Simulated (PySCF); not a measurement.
# Run report: CF3S, property calculation

The run: property calculation of CF3S, multiplicity 2, SMILES FC(F)(F)[S]. Method and program: PBE0/6-31G*, UKS (PySCF 2.14.0).

The geometry comes from this level: PBE0-D4/def2-TZVP.

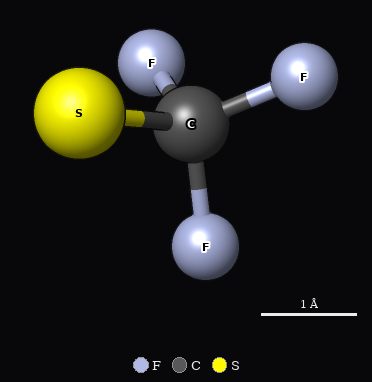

**Figure 1.** The structure (ball-and-stick view, seen at a tilt). Bond lengths as drawn: C–F 1.33 Å and C–S 1.80 Å.

**Input (input.py)**
```python
from pyscf import gto, dft

mol = gto.M(
    atom=[
    ('F', (0.248000, 0.105000, 1.332100)),
    ('C', (0.016900, -0.077100, 0.034200)),
    ('F', (-1.219000, -0.558300, -0.109200)),
    ('F', (0.877600, -0.998800, -0.391000)),
    ('S', (0.126400, 1.455500, -0.907500)),
],
    max_memory=1860,
    basis='6-31g*',
    verbose=3,
    spin=1,
)

ks = dft.UKS(mol, xc='pbe0')
ks = ks.density_fit(auxbasis='def2-svp-ri')
ks.grids.level = 4
ks.conv_tol = 1e-10
ks.kernel()
if not ks.converged:
    ks = ks.newton().run(ks.mo_coeff, ks.mo_occ)

e_tot = ks.e_tot
print('E = %.10f Eh' % e_tot)
ks.analyze()
quad = ks.quad_moment()
```

Command:
```bash
OMP_NUM_THREADS=1 python input.py
```

**What the program printed**
```
WARN: HOMO -0.285226718300046 >= LUMO -0.285226718300046

converged SCF energy = -735.713784720013  <S^2> = 0.75326686  2S+1 = 2.0032642
E = -735.7137847200 Eh
**** MO energy ****
                             alpha | beta                alpha | beta
MO #1   energy= -89.6123011183247  | -89.6080265962551  occ= 1 | 1
MO #2   energy= -24.8380494263226  | -24.8368396930626  occ= 1 | 1
MO #3   energy= -24.830729401587   | -24.8305100081122  occ= 1 | 1
MO #4   energy= -24.8307017779391  | -24.8304827096866  occ= 1 | 1
MO #5   energy= -10.514261770442   | -10.5148717900547  occ= 1 | 1
MO #6   energy= -8.06253371234603  | -8.05657177809302  occ= 1 | 1
MO #7   energy= -5.97218040473865  | -5.95911881616945  occ= 1 | 1
MO #8   energy= -5.96257521190084  | -5.95210766548963  occ= 1 | 1
MO #9   energy= -5.95215231844591  | -5.94877087149794  occ= 1 | 1
MO #10  energy= -1.36847072006727  | -1.36745695497315  occ= 1 | 1
MO #11  energy= -1.27810164233228  | -1.27614660417182  occ= 1 | 1
MO #12  energy= -1.27199060182875  | -1.27153374674667  occ= 1 | 1
MO #13  energy= -0.831915029298486 | -0.805723702427867 occ= 1 | 1
MO #14  energy= -0.708156156062376 | -0.696972237906921 occ= 1 | 1
MO #15  energy= -0.629540839309109 | -0.62719824593613  occ= 1 | 1
MO #16  energy= -0.625239784089124 | -0.625077579981998 occ= 1 | 1
MO #17  energy= -0.571418989922813 | -0.555379975311509 occ= 1 | 1
MO #18  energy= -0.498647465089783 | -0.49565087628603  occ= 1 | 1
MO #19  energy= -0.496205515092176 | -0.494830269967349 occ= 1 | 1
MO #20  energy= -0.464611398214553 | -0.460066337582961 occ= 1 | 1
MO #21  energy= -0.458192623598895 | -0.457459733541108 occ= 1 | 1
MO #22  energy= -0.43487251360595  | -0.434001053180684 occ= 1 | 1
MO #23  energy= -0.397525666246386 | -0.388272308528584 occ= 1 | 1
MO #24  energy= -0.351319543919714 | -0.289261646938993 occ= 1 | 1
MO #25  energy= -0.304597421279583 | -0.184758312960272 occ= 1 | 0
MO #26  energy= 0.0173268215730675 | 0.0327045431572    occ= 0 | 0
MO #27  energy= 0.153364660274864  | 0.159312102881345  occ= 0 | 0
MO #28  energy= 0.158805065649562  | 0.16433165928702   occ= 0 | 0
MO #29  energy= 0.215980273515969  | 0.218346369693565  occ= 0 | 0
MO #30  energy= 0.277448181086119  | 0.29316911117608   occ= 0 | 0
MO #31  energy= 0.342526750536731  | 0.369267167899965  occ= 0 | 0
MO #32  energy= 0.362355871440502  | 0.378113283888835  occ= 0 | 0
MO #33  energy= 0.370493455199071  | 0.389639945982825  occ= 0 | 0
MO #34  energy= 0.476018877674237  | 0.490249114470173  occ= 0 | 0
MO #35  energy= 0.489932029749859  | 0.491723941990952  occ= 0 | 0
MO #36  energy= 0.516353215628918  | 0.519033484541838  occ= 0 | 0
MO #37  energy= 0.715088610783345  | 0.774994817994676  occ= 0 | 0
MO #38  energy= 0.718340270888305  | 0.780368888721637  occ= 0 | 0
MO #39  energy= 0.796930307401061  | 0.832859067241881  occ= 0 | 0
MO #40  energy= 0.830959732813578  | 0.836651841433583  occ= 0 | 0
MO #41  energy= 0.853153325864984  | 0.862659849324971  occ= 0 | 0
MO #42  energy= 0.974202177433311  | 0.984645673220498  occ= 0 | 0
MO #43  energy= 1.12220203510867   | 1.1230703091605    occ= 0 | 0
MO #44  energy= 1.1260756867655    | 1.13013706292884   occ= 0 | 0
MO #45  energy= 1.19123326031763   | 1.19181109719658   occ= 0 | 0
MO #46  energy= 1.21179550751299   | 1.21384146003095   occ= 0 | 0
MO #47  energy= 1.21298764219753   | 1.21809571313557   occ= 0 | 0
MO #48  energy= 1.33504370356053   | 1.33541896430408   occ= 0 | 0
MO #49  energy= 1.37274030212183   | 1.37510527692724   occ= 0 | 0
MO #50  energy= 1.37761089708529   | 1.37755136564315   occ= 0 | 0
MO #51  energy= 1.38352036074343   | 1.38441375447027   occ= 0 | 0
MO #52  energy= 1.38801710504127   | 1.38834372590115   occ= 0 | 0
MO #53  energy= 1.43746360266762   | 1.43987163784997   occ= 0 | 0
MO #54  energy= 1.66920747000532   | 1.66974066863406   occ= 0 | 0
MO #55  energy= 1.6746070205284    | 1.67504416124408   occ= 0 | 0
MO #56  energy= 1.7307001712467    | 1.73239604179937   occ= 0 | 0
MO #57  energy= 1.82293443576905   | 1.8234794616481    occ= 0 | 0
MO #58  energy= 1.83692857950062   | 1.83758862974897   occ= 0 | 0
MO #59  energy= 1.84505393535289   | 1.84529785719938   occ= 0 | 0
MO #60  energy= 1.9339970281663    | 1.93624347421613   occ= 0 | 0
MO #61  energy= 1.97770638519377   | 1.97932975833895   occ= 0 | 0
MO #62  energy= 1.98446979516102   | 1.9847516756802    occ= 0 | 0
MO #63  energy= 2.04120009817188   | 2.04279126912866   occ= 0 | 0
MO #64  energy= 2.05597629877993   | 2.05612997812548   occ= 0 | 0
MO #65  energy= 2.08474200024666   | 2.08490986416114   occ= 0 | 0
MO #66  energy= 2.26124751275041   | 2.26207922312932   occ= 0 | 0
MO #67  energy= 2.29016339609702   | 2.29184211166116   occ= 0 | 0
MO #68  energy= 2.29914227343666   | 2.2989584749424    occ= 0 | 0
MO #69  energy= 2.65027585807526   | 2.65083226817887   occ= 0 | 0
MO #70  energy= 2.69504367811606   | 2.69542815494685   occ= 0 | 0
MO #71  energy= 2.69986393560563   | 2.69959833425477   occ= 0 | 0
MO #72  energy= 3.0228220389594    | 3.02324494130879   occ= 0 | 0
MO #73  energy= 3.04025546466717   | 3.04047215439686   occ= 0 | 0
MO #74  energy= 3.05462183649308   | 3.05445957367584   occ= 0 | 0

To work with the spin densities directly, `use mulliken_meta_spin()` only printing them here.

 ** Mulliken spin pop alpha/beta on meta-lowdin orthogonal AOs **
 ** Mulliken Spin Density (per atom)  **
spin density of  0 F =      0.00541
spin density of  1 C =     -0.01741
spin density of  2 F =      0.02622
spin density of  3 F =      0.00541
spin density of  4 S =      0.98037
 ** Mulliken pop alpha/beta on meta-lowdin orthogonal AOs **
 ** Mulliken atomic charges   ( Nelec_alpha | Nelec_beta ) **
charge of  0F =     -0.24260  (     4.62401      4.61859 )
charge of  1C =      0.66839  (     2.65710      2.67451 )
charge of  2F =     -0.23994  (     4.63308      4.60686 )
charge of  3F =     -0.24261  (     4.62401      4.61860 )
charge of  4S =      0.05674  (     8.46181      7.48144 )
Dipole moment(X, Y, Z, Debye):  0.06722,  0.47126, -0.27719
Traceless quadrupole moment (Debye*A):
```

**Results in brief**

```tsv
quantity	value
outcome	converged
total energy	−735.713785 hartree
basis functions	74
⟨S²⟩	0.753
dipole moment	0.55 D
hardware	1 thread of Intel Xeon @ 2.50GHz (Skylake/Cascade Lake), 16 GiB of memory available, shared host
wall time	14 s
peak memory	0.36 GiB
```
